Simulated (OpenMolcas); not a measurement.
Excited-state calculation of C2H7NSi (part 1 of 2)

The run: excited-state calculation of C2H7NSi, SMILES C=C[SiH2]N. Method and program: CASPT2/6-31G (OpenMolcas 26.06).

The geometry comes from this level: PBE0-D4/def2-TZVP.

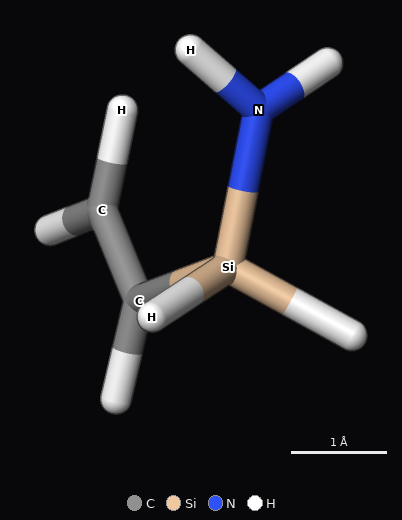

*The input geometry (stick view, seen at a tilt).*

Bond lengths as drawn: C–C 1.33 Å, C–H 1.09 Å, C–Si 1.86 Å, H–N 1.01 Å, H–Si 1.49 Å and N–Si 1.72 Å.

### Input
```
* C2H7NSi CASPT2
>>> EXPORT MOLCAS_PRINT=2

&GATEWAY
 COORD = mol.xyz
 BASIS = 6-31G
 GROUP = NoSym
 RICD

&SEWARD

&RASSCF
 FILEORB = $CurrDir/step2.RasOrb
 SPIN = 1
 NACTEL = 2 0 0
 INACTIVE = 19
 RAS2 = 2
 CIROOT = 2 2 1
 ORBLISTING = Nothing

&CASPT2
 XMULTISTATE = all
 IPEA = 0
 SHIFT = 0.2
 FROZEN = 0
```

### File mol.xyz
```
11

C     -0.676100     1.337000    -0.945000
C      0.089300     1.208600     0.135100
Si     0.596500    -0.444500     0.832600
N      0.002900    -1.803700    -0.028600
H     -0.967100     2.304600    -1.344700
H     -1.046800     0.465600    -1.479100
H      0.433000     2.116700     0.631600
H      0.099500    -0.536600     2.232600
H      2.083200    -0.516700     0.836000
H      0.404900    -2.086000    -0.906300
H     -0.953800    -2.102100     0.056300
```

Hardware: 1 thread of Intel Xeon @ 2.50GHz (Skylake/Cascade Lake), 176 GiB of memory available, shared host.

Command:
```bash
export MOLCAS_MEM=1860
pymolcas step14.inp > step14.log
```

### Log
```
--- Start Module: gateway ---

                                              &GATEWAY

                       available to each process: 1.9 GB of memory, 1 thread

++    Symmetry information:
      ---------------------

                    Character Table for C1

                             E
                    a        1  x, y, xy, Rz, z, xz, Ry, yz, Rx, I
--

++    Basis set information:
      ----------------------

      Basis set label: C.6-31G.........

      Electronic valence basis set:
      ------------------
      Associated Effective Charge   6.000000 au
      Associated Actual Charge      6.000000 au
      Nuclear Model: Point charge

      Shell  nPrim  nBasis  Cartesian Spherical Contaminant
         s      10       3        X
         p       4       2        X

      Basis set label: SI.6-31G.........

      Electronic valence basis set:
      ------------------
      Associated Effective Charge  14.000000 au
      Associated Actual Charge     14.000000 au
      Nuclear Model: Point charge

      Shell  nPrim  nBasis  Cartesian Spherical Contaminant
         s      16       4        X
         p      10       3        X

      Basis set label: N.6-31G.........

      Electronic valence basis set:
      ------------------
      Associated Effective Charge   7.000000 au
      Associated Actual Charge      7.000000 au
      Nuclear Model: Point charge

      Shell  nPrim  nBasis  Cartesian Spherical Contaminant
         s      10       3        X
         p       4       2        X

      Basis set label: H.6-31G.........

      Electronic valence basis set:
      ------------------
      Associated Effective Charge   1.000000 au
      Associated Actual Charge      1.000000 au
      Nuclear Model: Point charge

      Shell  nPrim  nBasis  Cartesian Spherical Contaminant
         s       4       2        X
--

++    Molecular structure info:
      -------------------------

                    ************************************************
                    **** Cartesian Coordinates / bohr, angstrom ****
                    ************************************************

     Center  Label                x              y              z                     x              y              z
        1      C1              -1.277644       2.526564      -1.785791             -0.676100       1.337000      -0.945000
        2      C2               0.168753       2.283923       0.255302              0.089300       1.208600       0.135100
        3      SI3              1.127222      -0.839983       1.573386              0.596500      -0.444500       0.832600
        4      N4               0.005480      -3.408499      -0.054046              0.002900      -1.803700      -0.028600
        5      H5              -1.827554       4.355063      -2.541115             -0.967100       2.304600      -1.344700
        6      H6              -1.978165       0.879856      -2.795094             -1.046800       0.465600      -1.479100
        7      H7               0.818251       3.999983       1.193551              0.433000       2.116700       0.631600
        8      H8               0.188028      -1.014027       4.219003              0.099500      -0.536600       2.232600
        9      H9               3.936677      -0.976421       1.579811              2.083200      -0.516700       0.836000
       10      H10              0.765150      -3.941969      -1.712659              0.404900      -2.086000      -0.906300
       11      H11             -1.802421      -3.972393       0.106392             -0.953800      -2.102100       0.056300

                    ***************************************
                    *    InterNuclear Distances / bohr    *
                    ***************************************

               1 C1            2 C2            3 SI3           4 N4            5 H5            6 H6
    1 C1       0.000000
    2 C2       2.513364        0.000000
    3 SI3      5.329267        3.523464        0.000000
    4 N4       6.314295        5.703159        3.241005        0.000000
    5 H5       2.053369        4.011833        7.255916        8.355742        0.000000
    6 H6       2.054524        3.985671        5.628934        5.462434        3.487728        0.000000
    7 H7       3.929405        2.060831        4.864670        7.556633        4.590653        5.784845
    8 H8       7.123309        5.156333        2.812768        4.901608        8.865037        7.581341
    9 H9       7.126523        5.155718        2.812774        4.902938        8.867532        7.587551
   10 H10      6.783824        6.556698        4.533376        1.900706        8.732078        5.652207
   11 H11      6.789123        6.561188        4.532866        1.900585        8.738218        5.656309

               7 H7            8 H8            9 H9           10 H10          11 H11
    7 H7       0.000000
    8 H8       5.889893        0.000000
    9 H9       5.885438        4.584661        0.000000
   10 H10      8.457155        6.640069        5.449166        0.000000
   11 H11      8.462188        5.443104        6.639583        3.146790        0.000000

                    *******************************************
                    *    InterNuclear Distances / angstrom    *
                    *******************************************

               1 C1            2 C2            3 SI3           4 N4            5 H5            6 H6
    1 C1       0.000000
    2 C2       1.330015        0.000000
    3 SI3      2.820127        1.864537        0.000000
    4 N4       3.341381        3.017982        1.715066        0.000000
    5 H5       1.086596        2.122971        3.839665        4.421668        0.000000
    6 H6       1.087207        2.109126        2.978703        2.890596        1.845626        0.000000
    7 H7       2.079351        1.090545        2.574272        3.998798        2.429269        3.061208
    8 H8       3.769493        2.728614        1.488453        2.593819        4.691176        4.011873
    9 H9       3.771194        2.728288        1.488456        2.594523        4.692496        4.015159
   10 H10      3.589845        3.469655        2.398959        1.005810        4.620817        2.991019
   11 H11      3.592649        3.472031        2.398689        1.005746        4.624066        2.993190

               7 H7            8 H8            9 H9           10 H10          11 H11
    7 H7       0.000000
    8 H8       3.116797        0.000000
    9 H9       3.114440        2.426098        0.000000
   10 H10      4.475334        3.513773        2.883575        0.000000
   11 H11      4.477997        2.880367        3.513516        1.665210        0.000000

                    **************************************
                    *    Valence Bond Angles / degree    *
                    **************************************
                          Atom centers                 Phi
                      2 C2       1 C1       5 H5       122.60
                      2 C2       1 C1       6 H6       121.18
                      5 H5       1 C1       6 H6       116.21
                      1 C1       2 C2       7 H7       118.08
                      8 H8       3 SI3      9 H9       109.17
                     10 H10      4 N4      11 H11      111.75

           ***************************************************************
           *              Valence Dihedral Angles / degree               *
           ***************************************************************
                    Atom centers                       Phi1     Phi2     Theta
           5 H5       1 C1       2 C2       7 H7        122.60   118.08    -0.00
           6 H6       1 C1       2 C2       7 H7        121.18   118.08  -180.00
--

            Nuclear Potential Energy            159.29322783 au

--- Stop Module: gateway /rc=_RC_ALL_IS_WELL_ ---

--- Start Module: seward ---

                                              &SEWARD

                       available to each process: 1.9 GB of memory, 1 thread

               SEWARD will generate:
                  Multipole Moment integrals up to order  2
                  Kinetic Energy integrals
                  Nuclear Attraction integrals (point charge)
                  One-Electron Hamiltonian integrals
                  Velocity integrals
                  Orbital angular momentum around (  0.2520  -0.1941   0.3416 )
                  Velocity quadrupole around (  0.2520  -0.1941   0.3416 )
                  RI decomposed two-electron repulsion integrals stored Cholesky style
                   - acCD auxiliary basis
                   - CD Threshold:   1.00E-04

                   Integrals are discarded if absolute value <: 1.00E-14
                   Integral cutoff threshold is set to       <: 1.00E-16

            Nuclear Potential Energy            159.29322783 au

      Basis set specifications :
      Symmetry species         a
      Basis functions           54

--- Stop Module: seward /rc=_RC_ALL_IS_WELL_ ---
--- Module seward spent 1 second ---

--- Start Module: rasscf ---

                                              &RASSCF

                       available to each process: 1.9 GB of memory, 1 thread

      Header of the ONEINT file:
      --------------------------

      OrdInt status: non-squared

      Cartesian coordinates in angstrom:
      -----------------------------------------------------
      No.  Label        X            Y            Z
      -----------------------------------------------------
       1   C1        -0.67610000   1.33700000  -0.94500000
       2   C2         0.08930000   1.20860000   0.13510000
       3   SI3        0.59650000  -0.44450000   0.83260000
       4   N4         0.00290000  -1.80370000  -0.02860000
       5   H5        -0.96710000   2.30460000  -1.34470000
       6   H6        -1.04680000   0.46560000  -1.47910000
       7   H7         0.43300000   2.11670000   0.63160000
       8   H8         0.09950000  -0.53660000   2.23260000
       9   H9         2.08320000  -0.51670000   0.83600000
      10   H10        0.40490000  -2.08600000  -0.90630000
      11   H11       -0.95380000  -2.10210000   0.05630000
      -----------------------------------------------------
      Nuclear repulsion energy =  159.29322783

++    Wave function specifications:
      -----------------------------

      Number of closed shell electrons          38
      Number of electrons in active shells       2
      Max number of holes in RAS1 space          0
      Max nr of electrons in RAS3 space          0
      Number of inactive orbitals               19
      Number of active orbitals                  2
      Number of secondary orbitals              33
      Spin quantum number                      0.0
      State symmetry                             1
--

++    Orbital specifications:
      -----------------------

      Symmetry species                           1
                                                 a
      Frozen orbitals                            0
      Inactive orbitals                         19
      Active orbitals                            2
      RAS1 orbitals                              0
      RAS2 orbitals                              2
      RAS3 orbitals                              0
      Secondary orbitals                        33
      Deleted orbitals                           0
      Number of basis functions                 54
--

++    CI expansion specifications:
      ----------------------------

      Number of CSFs                             3
      Number of spin combinations                3
      Number of determinants                     4
      Number of root(s) required                 2
      Root chosen for geometry opt.              2
      CI roots used                              1     2
      weights                                0.500 0.500
      highest root included in the CI            2
      max. size of the explicit Hamiltonian      3
--

++    Optimization specifications:
      ----------------------------

      RASSCF algorithm: LK RI/DF
      Maximum number of macro iterations       200
      Maximum number of SX iterations          100
      Threshold for RASSCF energy            1.000E-08
      Threshold for max MO rotation          1.000E-01
      Threshold for max BLB element          1.000E-04
      Level shift parameter                  5.000E-01
      Make Quasi-Newton update
--

      The MO-coefficients are taken from the file:
      step2.RasOrb
      Title: RASSCF average (pseudo-natural) orbitals

      Total molecular charge    0.00

      ************************************************************************************************************************
      *                                            Wave function control section                                             *
      ************************************************************************************************************************

                                         RASSCF iterations: Energy and convergence statistics
                                         ----------------------------------------------------

          iter iter root      energy       change     param      element    value   shift minimum  type update hh:mm:ss
 Nr of preliminary CI iterations:   1
        1   1    3    0  -422.93202715    0.00E+00   1.19E-05   19  23 1 -5.00E-06   0.26   0.00    SX    NO    0:00:00
        2   1    3    0  -422.93202715   -4.89E-10   9.99E-06   19  23 1 -2.70E-06   0.26   0.00    SX    NO    0:00:00
        3   1    2    0  -422.93202715   -2.39E-10   8.34E-06   21  22 1 -2.24E-06   0.26   0.00    SX    NO    0:00:00
        4   1    2    0  -422.93202715   -1.41E-10   6.95E-06   21  22 1 -1.87E-06   0.26   0.00    SX    NO    0:00:00
      Convergence after  4 iterations
        5   1    2    0  -422.93202715   -8.99E-11   6.95E-06   21  22 1 -1.55E-06   0.26   0.00    SX    NO    0:00:00

      ************************************************************************************************************************
                                                      Wave function printout:
                       occupation of active orbitals, and spin coupling of open shells (u,d: Spin up or down)
      ************************************************************************************************************************

      Note: transformation to natural orbitals
      has been made, which may change the order of the CSFs.

      printout of CI-coefficients larger than  0.05 for root  1
      energy=    -423.071428
      conf/sym  11     Coeff  Weight
             1  20   0.99987 0.99974

      printout of CI-coefficients larger than  0.05 for root  2
      energy=    -422.792627
      conf/sym  11     Coeff  Weight
             2  ud   1.00000 1.00000

      Natural orbitals and occupation numbers for root  1
      sym 1:   1.999479   0.000521

      Natural orbitals and occupation numbers for root  2
      sym 1:   1.000225   0.999775

      ************************************************************************************************************************
      *                                                    Final results                                                     *
      ************************************************************************************************************************

++    Final optimization conditions:
      ------------------------------

      Average CI energy                            -422.93202715
      RASSCF energy for state  2                   -422.79262667
      Super-CI energy                                -0.00000000
      RASSCF energy change                           -0.00000000
      Max change in MO coefficients              -8.950E-06
      Max non-diagonal density matrix element     6.949E-06
      Maximum BLB matrix element                 -1.552E-06
      (orbital pair  21,  22 in symmetry   1)
      Norm of electronic gradient            1.112E-01
--

      Final state energy(ies):
      ------------------------

::    RASSCF root number  1 Total energy:   -423.07142763
::    RASSCF root number  2 Total energy:   -422.79262667
      Von Neumann Entropy (Root   1) =  0.00348

      Mulliken population analysis for root number:  1
      -----------------------------------------------

++    Molecular charges:
      ------------------

      Mulliken charges per centre
      ---------------------------
```

Run time: the OpenMolcas run behind this (11 atoms in its input) took 3.9 s of wall time on one thread of Intel Xeon Platinum 8259CL (Skylake/Cascade Lake). The machine was shared, so the time is rough.
